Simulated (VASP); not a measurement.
## BN (F-43m) under a change of volume

Strain engineering needs slopes: what does a change of volume do to the lattice and the band edges of BN?

Method: LDA; plane waves and PAW (B, N), in the first sound run; inputs show where later runs differ, in VASP 6.6.1.

## 1. Starting point

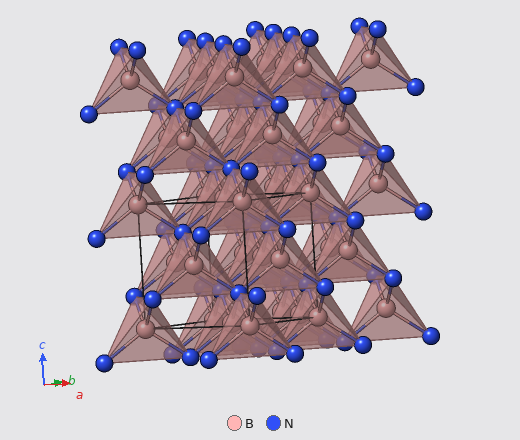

Start, viewed slightly off an axis; boron pink, nitrogen blue. 1×2×2 cells are drawn. This picture shows the conventional cell, with its axes. Some periodic images of atoms are drawn too.

Structure file:

```xyz
2
Lattice="0.0000 1.8080 1.8080 1.8080 0.0000 1.8080 1.8080 1.8080 0.0000" Properties=species:S:1:pos:R:3 pbc="T T T"
B     0.0000    0.0000    0.0000
N     0.9040    0.9040    0.9040
```

## 2. Relax the crystal, LDA

The series starts from the cell that this level prefers, so that zero strain is near zero stress.

This step took 2 runs in a row; the last is shown.

Level: LDA; plane waves and PAW (B, N).

Contents of INCAR:

```
SYSTEM = BN
PREC = Accurate
ENCUT = 600
EDIFF = 1E-07
NELM = 120
ISMEAR = 0
SIGMA = 0.02
LREAL = .FALSE.
ALGO = Normal
GGA = CA
NBANDS = 10
LASPH = .TRUE.
LORBIT = 11
LWAVE = .FALSE.
LCHARG = .FALSE.
KPAR = 12
IBRION = 2
NSW = 40
ISIF = 3
EDIFFG = -0.005
POTIM = 0.4
```

Contents of POSCAR:

```
BN
1.0
    0.0000000000      1.7913124887      1.7913124887
    1.7913124887      0.0000000000      1.7913124887
    1.7913124887      1.7913124887      0.0000000000
B N
1 1
Direct
    0.0000000000      0.0000000000      0.0000000000
    0.2500000000      0.2500000000      0.2500000000
```

Contents of KPOINTS:

```
Automatic mesh
0
Gamma
14 14 14
0 0 0
```

The projector-augmented-wave data sets are B and N (LDA family, release 64).

The run is started by

```console
$ mpirun -np 12 vasp_std
```

Output:

```text
[banner, memory and clock lines left out]
running   12 mpi-ranks, on    1 nodes
[...]
|                                                                             |
|           W    W    AA    RRRRR   N    N  II  N    N   GGGG   !!!           |
|           W    W   A  A   R    R  NN   N  II  NN   N  G    G  !!!           |
|           W    W  A    A  R    R  N N  N  II  N N  N  G       !!!           |
|           W WW W  AAAAAA  RRRRR   N  N N  II  N  N N  G  GGG   !            |
|           WW  WW  A    A  R   R   N   NN  II  N   NN  G    G                |
|           W    W  A    A  R    R  N    N  II  N    N   GGGG   !!!           |
|                                                                             |
|     For optimal performance we recommend to set                             |
|       NCORE = 2 up to number-of-cores-per-socket                            |
|     NCORE specifies how many cores store one orbital (NPAR=cpu/NCORE).      |
|     This setting can greatly improve the performance of VASP for DFT.       |
[...]
|     Unfortunately you need to use the default for GW and RPA                |
|     calculations (for HF NCORE is supported but not extensively tested      |
|     yet).                                                                   |
|                                                                             |

 LDA part: xc-table for (Slater(with rela. corr.)+CA(PZ))
 , standard interpolation
 POSCAR, INCAR and KPOINTS ok, starting setup
[...]
entering main loop
       N       E                     dE             d eps       ncg     rms          rms(c)
DAV:   1     0.109638735761E+02    0.10964E+02   -0.55379E+03  2114   0.887E+02
DAV:   2    -0.201365324260E+02   -0.31100E+02   -0.30342E+02  2490   0.172E+02
DAV:   3    -0.205964892823E+02   -0.45996E+00   -0.45904E+00  2446   0.185E+01
DAV:   4    -0.205971144818E+02   -0.62520E-03   -0.62518E-03  2254   0.767E-01
[...]
DAV:  10    -0.194164105011E+02    0.15730E-04   -0.44267E-05  2334   0.673E-02    0.138E-02
DAV:  11    -0.194164109778E+02   -0.47672E-06   -0.17733E-06  2318   0.968E-03    0.613E-03
DAV:  12    -0.194164109081E+02    0.69727E-07   -0.50014E-07  2238   0.445E-03
   1 F= -.19416411E+02 E0= -.19416411E+02  d E =-.194164E+02
[...]
reached required accuracy - stopping structural energy minimisation
```

It took 3.2 s on 12 MPI ranks of AMD EPYC 7R43, shared host; peak memory 1.1 GiB.

Lines that name or quote the potential files are left out of all logs, and their timing lines are given in words.

OUTCAR, selected parts (step 2):

```text
  Total        0.0020121      0.0020121      0.0020121     -0.0000000      0.0000000     -0.0000000
  in kB        0.2804308      0.2804308      0.2804308     -0.0000000      0.0000000     -0.0000000
  external PRESSURE =       0.2804308 kB  Pullay stress =       0.0000000 kB

 POSITION                                       TOTAL-FORCE (eV/Angst)
 -----------------------------------------------------------------------------------
      0.00000      0.00000      0.00000        -0.000000     -0.000000     -0.000000
      0.89566      0.89566      0.89566         0.000000      0.000000      0.000000
 -----------------------------------------------------------------------------------
    total drift:                               -0.000000     -0.000000     -0.000000

  FREE ENERGIE OF THE ION-ELECTRON SYSTEM (eV)
  ---------------------------------------------------
  free  energy   TOTEN  =       -19.4164109081 eV

  energy  without entropy=      -19.4164109081  energy(sigma->0) =      -19.41641091

 reached required accuracy - stopping structural energy minimisation

[... 3 further parts left out ...]
[key lines of the parts left out:]
E-fermi :   7.8891
```

This run gave:

| Property | Result |
| --- | --- |
| energy(sigma→0) of the program | -19.4164 eV |
| stress, compression positive | xx, yy, zz 0.03, 0.03, 0.03 GPa |
| volume | 11.496 Å³ |
| ionic steps | 1 |

## 3. Relax at fixed volume, LDA

One member in full: the volume is scaled by 0.955, and the cell is held.

Level: LDA; plane waves and PAW (B, N).

Changes to INCAR since step 2:

```diff
@@ -15,7 +15,8 @@
 LCHARG = .FALSE.
-KPAR = 12
+KPAR = 3
 IBRION = 2
 NSW = 40
-ISIF = 3
-EDIFFG = -0.005
+ISIF = 2
+EDIFFG = -0.004
 POTIM = 0.4
+MAXMIX = 40
```

Contents of POSCAR:

```
BN
1.0
    0.0000000000      1.7640293673      1.7640293673
    1.7640293673      0.0000000000      1.7640293673
    1.7640293673      1.7640293673      0.0000000000
B N
1 1
Direct
    0.0000000000      0.0000000000      0.0000000000
    0.2500000000      0.2500000000      0.2500000000
```

KPOINTS is that of step 2.

The run is started by

```console
$ mpirun -np 3 vasp_std
```

Output:

```text
[banner, memory and clock lines left out]
running    3 mpi-ranks, on    1 nodes
[...]
LDA part: xc-table for (Slater(with rela. corr.)+CA(PZ))
 , standard interpolation
 POSCAR, INCAR and KPOINTS ok, starting setup
[...]
entering main loop
       N       E                     dE             d eps       ncg     rms          rms(c)
DAV:   1     0.117766836751E+02    0.11777E+02   -0.56602E+03  2128   0.901E+02
DAV:   2    -0.202165391056E+02   -0.31993E+02   -0.31075E+02  2502   0.175E+02
DAV:   3    -0.206562705511E+02   -0.43973E+00   -0.43918E+00  2430   0.182E+01
DAV:   4    -0.206567542634E+02   -0.48371E-03   -0.48370E-03  2274   0.730E-01
[...]
DAV:  10    -0.193833642839E+02    0.14958E-04   -0.39563E-05  2360   0.646E-02    0.140E-02
DAV:  11    -0.193833647173E+02   -0.43341E-06   -0.15302E-06  2340   0.920E-03    0.591E-03
DAV:  12    -0.193833646543E+02    0.63000E-07   -0.42277E-07  2042   0.419E-03
   1 F= -.19383365E+02 E0= -.19383365E+02  d E =-.193834E+02
[...]
reached required accuracy - stopping structural energy minimisation
```

Wall time 5.8 s (3 MPI ranks); peak memory 0.27 GiB.

From OUTCAR (step 3):

```text
  Total        1.3844797      1.3844797      1.3844797     -0.0000000      0.0000000     -0.0000000
  in kB      202.0457652    202.0457652    202.0457652     -0.0000000      0.0000000     -0.0000000
  external PRESSURE =     202.0457652 kB  Pullay stress =       0.0000000 kB

 POSITION                                       TOTAL-FORCE (eV/Angst)
 -----------------------------------------------------------------------------------
      0.00000      0.00000      0.00000         0.000000      0.000000      0.000000
      0.88201      0.88201      0.88201        -0.000000     -0.000000     -0.000000
 -----------------------------------------------------------------------------------
    total drift:                               -0.000000     -0.000000     -0.000000

  FREE ENERGIE OF THE ION-ELECTRON SYSTEM (eV)
  ---------------------------------------------------
  free  energy   TOTEN  =       -19.3833646543 eV

  energy  without entropy=      -19.3833646543  energy(sigma->0) =      -19.38336465

[... 2 parts as in an earlier step ...]

[... 2 further parts left out ...]
[key lines of the parts left out:]
E-fermi :   8.4346
```

Numbers from this step:

```
energy(sigma→0) of the program : -19.3834 eV
stress, compression positive   : xx, yy, zz 20.20, 20.20, 20.20 GPa
ionic steps                    : 1
```

## 4. Band edges, TB-mBJ with spin-orbit coupling

Short lines in KPOINTS_OPT sample the zone centre along and across the axis, for masses, and the other valleys.

Level: TB-mBJ, spin-orbit coupling; plane waves and PAW (B, N).

Contents of INCAR:

```
SYSTEM = BN
PREC = Accurate
ENCUT = 600
EDIFF = 1E-06
NELM = 150
ISMEAR = 0
SIGMA = 0.02
LREAL = .FALSE.
ALGO = Normal
METAGGA = MBJ
LASPH = .TRUE.
LNONCOLLINEAR = .TRUE.
MAGMOM = 0 0 0 0 0 0
NBANDS = 18
GGA_COMPAT = .FALSE.
LSORBIT = .TRUE.
LWAVE = .FALSE.
LCHARG = .FALSE.
KPAR = 3
```

POSCAR is that of step 3.

Contents of KPOINTS:

```
Automatic mesh
0
Gamma
11 11 11
0 0 0
```

Contents of KPOINTS_OPT:

```
Line mode
6
Line-mode
Reciprocal
  0.00000000   0.00000000   0.00000000
  0.01403770   0.01403770   0.00000000

  0.00000000   0.00000000   0.00000000
  0.00000000  -0.01403770  -0.01403770

  0.31000000   0.31000000   0.00000000
  0.50000000   0.50000000   0.00000000

  0.00000000   0.31000000   0.31000000
  0.00000000   0.50000000   0.50000000

  0.45000000   0.45000000   0.45000000
  0.50000000   0.50000000   0.50000000

  0.45000000   0.00000000   0.00000000
  0.50000000   0.00000000   0.00000000

  0.42500000   0.42500000   0.00000000
  0.42500000   0.43903770   0.01403770

  0.50000000   0.50000000   0.50000000
  0.49007385   0.50992615   0.50000000
```

The run is started by

```console
$ mpirun -np 3 vasp_ncl
```

Output:

```text
[banner, memory and clock lines left out]
running    3 mpi-ranks, on    1 nodes
[...]
|                                                                             |
|               ----> ADVICE to this user running VASP <----                  |
|                                                                             |
|     You enforced a specific xc type in the INCAR file but a different       |
|     [... a line on the potential file left out ...]
|     I HOPE YOU KNOW WHAT YOU ARE DOING!                                     |
|                                                                             |

 LDA part: xc-table for (None), standard interpolation
 POSCAR, INCAR and KPOINTS ok, starting setup
[...]
entering main loop
       N       E                     dE             d eps       ncg     rms          rms(c)
DAV:   1     0.208175952156E+02    0.20818E+02   -0.47425E+03  3284   0.100E+03
DAV:   2    -0.202147340717E+02   -0.41032E+02   -0.38401E+02  4392   0.225E+02
DAV:   3    -0.213509201316E+02   -0.11362E+01   -0.11293E+01  3742   0.323E+01
DAV:   4    -0.213532052804E+02   -0.22851E-02   -0.22845E-02  3534   0.168E+00
[...]
DAV:  33    -0.186964235374E+02   -0.32766E-05   -0.47154E-12  1662   0.299E-05    0.467E-06
DAV:  34    -0.186964252598E+02   -0.17224E-05   -0.12389E-12  1662   0.119E-05    0.217E-06
DAV:  35    -0.186964262311E+02   -0.97135E-06   -0.33488E-13  1662   0.741E-06
   1 F= -.18696426E+02 E0= -.18696426E+02  d E =-.106255E-22  mag=    -0.0000    -0.0000    -0.0000
 Start KPOINTS_OPT (optional k-point list driver)
k-point batch [1-48\48]
       N       E                     dE             ncg
DAV:   1     0.256598388979E+04   -0.11779E+05     1728
DAV:   2     0.443470334525E+03   -0.21225E+04     2412
DAV:   3     0.386648055182E+03   -0.56822E+02     1946
DAV:   4     0.386551039099E+03   -0.97016E-01     1916
DAV:   5     0.386550894072E+03   -0.14503E-03     1888
DAV:   6     0.386550893756E+03   -0.31555E-06     1552
```

Run time: 2.2 min. Hardware: 3 MPI ranks; peak memory 0.52 GiB; 6.3 min of CPU time.

From OUTCAR (step 4):

```text
  LATTYP: Found a face centered cubic cell.
 ALAT       =     3.5280587346

 Subroutine GETGRP returns: Found 24 space group operations
 (whereof 24 operations were pure point group operations)

The static configuration has the point symmetry T_d .

 Found     91 irreducible k-points:

   k-points           NKPTS =     91   k-points in BZ     NKDIM =     91   number of bands    NBANDS=     18

   dimension x,y,z NGX =    20 NGY =   20 NGZ =   20
   dimension x,y,z NGXF=    40 NGYF=   40 NGZF=   40

   ENCUT  =  600.0 eV  44.10 Ry    6.64 a.u.   4.98  4.98  4.98*2*pi/ulx,y,z

   NELECT =       8.0000    total number of electrons

 E-fermi :   8.5565

 k-point     1 :       0.0000    0.0000    0.0000
  band No.  band energies     occupation
    ...
      4       8.4071      1.00000
      5       8.4271      1.00000
      6       8.4271      1.00000
      7       8.4271      1.00000
      8       8.4271      1.00000
      9      19.0426      0.00000
     10      19.0426      0.00000
     11      19.0498      0.00000
     12      19.0498      0.00000
     13      19.0498      0.00000
    ...

 k-point     2 :       0.0909    0.0000    0.0000
  band No.  band energies     occupation
    ...
      4       7.3385      1.00000
      5       8.2034      1.00000
      6       8.2034      1.00000
      7       8.2163      1.00000
      8       8.2163      1.00000
      9      19.3114      0.00000
     10      19.3114      0.00000
     11      19.3970      0.00000
     12      19.3970      0.00000
     13      19.4021      0.00000
    ...

  Total       -3.8781794     -3.8781794     -3.8781794      0.0000000      0.0000000     -0.0000000
  in kB     -565.9669219   -565.9669219   -565.9669219      0.0000000      0.0000000     -0.0000000
  external PRESSURE =    -565.9669219 kB  Pullay stress =       0.0000000 kB

 POSITION                                       TOTAL-FORCE (eV/Angst)
 -----------------------------------------------------------------------------------
      0.00000      0.00000      0.00000        -0.000000     -0.000000     -0.000000
      0.88201      0.88201      0.88201         0.000000      0.000000      0.000000
 -----------------------------------------------------------------------------------
    total drift:                               -0.000000     -0.000000     -0.000000

  FREE ENERGIE OF THE ION-ELECTRON SYSTEM (eV)
  ---------------------------------------------------
  free  energy   TOTEN  =       -18.6964262311 eV

  energy  without entropy=      -18.6964262311  energy(sigma->0) =      -18.69642623

 Spin-Orbit-Coupling matrix elements
 Ion:    1  E_soc:     -0.0000031
 Ion:    2  E_soc:     -0.0000388

[... 1 part as in an earlier step ...]

[... 7 further parts left out ...]
```

## 5. Band edges, r2SCAN with spin-orbit coupling

Short lines in KPOINTS_OPT sample the zone centre along and across the axis, for masses, and the other valleys.

Level: r2SCAN, spin-orbit coupling; plane waves and PAW (B, N).

Changes to INCAR since step 4:

```diff
@@ -4,3 +4,3 @@
 EDIFF = 1E-06
-NELM = 150
+NELM = 100
 ISMEAR = 0
@@ -9,3 +9,3 @@
 ALGO = Normal
-METAGGA = MBJ
+METAGGA = R2SCAN
 LASPH = .TRUE.
```

POSCAR is that of step 4.

KPOINTS is that of step 4.

KPOINTS_OPT is that of step 4.

The run is started by

```console
$ mpirun -np 3 vasp_ncl
```

Output:

```text
[banner, memory and clock lines left out]
running    3 mpi-ranks, on    1 nodes
[...]
[... a notice as in an earlier step ...]

 LDA part: xc-table for (None), standard interpolation
 POSCAR, INCAR and KPOINTS ok, starting setup
[...]
entering main loop
       N       E                     dE             d eps       ncg     rms          rms(c)
DAV:   1     0.275664469117E+01    0.27566E+01   -0.48169E+03  3284   0.102E+03
DAV:   2    -0.393749715492E+02   -0.42132E+02   -0.39430E+02  4398   0.233E+02
DAV:   3    -0.405309169923E+02   -0.11559E+01   -0.11488E+01  3770   0.327E+01
DAV:   4    -0.405332972143E+02   -0.23802E-02   -0.23794E-02  3548   0.174E+00
[...]
DAV:  10    -0.371880600333E+02   -0.12450E-03   -0.38010E-04  3526   0.210E-01    0.492E-02
DAV:  11    -0.371880486882E+02    0.11345E-04   -0.20270E-05  3414   0.721E-02    0.944E-03
DAV:  12    -0.371880492877E+02   -0.59949E-06   -0.29129E-06  3500   0.202E-02
   1 F= -.37188049E+02 E0= -.37188049E+02  d E =-.561978E-34  mag=    -0.0000    -0.0000     0.0000
 Start KPOINTS_OPT (optional k-point list driver)
k-point batch [1-48\48]
       N       E                     dE             ncg
DAV:   1     0.245059534182E+04   -0.11894E+05     1728
DAV:   2     0.315608561207E+03   -0.21350E+04     2396
DAV:   3     0.257471695082E+03   -0.58137E+02     1934
DAV:   4     0.257373130830E+03   -0.98564E-01     1888
DAV:   5     0.257373012704E+03   -0.11813E-03     1852
DAV:   6     0.257373012502E+03   -0.20265E-06     1564
```

Elapsed: 2.3 min, on 3 MPI ranks; peak memory 0.52 GiB; 6.5 min of CPU time.

(Part 1 of 2 ends here.)

[Lines on the potential files, build, host, timing and source positions are cut from VASP's logs without a mark.]

[Logs are printed without paths, hosts, clocks, repeated set-up lines and the standing remarks that a program may print on its own settings, such as how far it seeks lower states.]

[Hosts, paths, dates, database ids (printed as entryN), source tags and the programs' standing remarks are cut or masked in the printed files.]

[In band tables of VASP the shares of atoms and orbitals are scaled to a sum of 1 inside the atoms' spheres.]
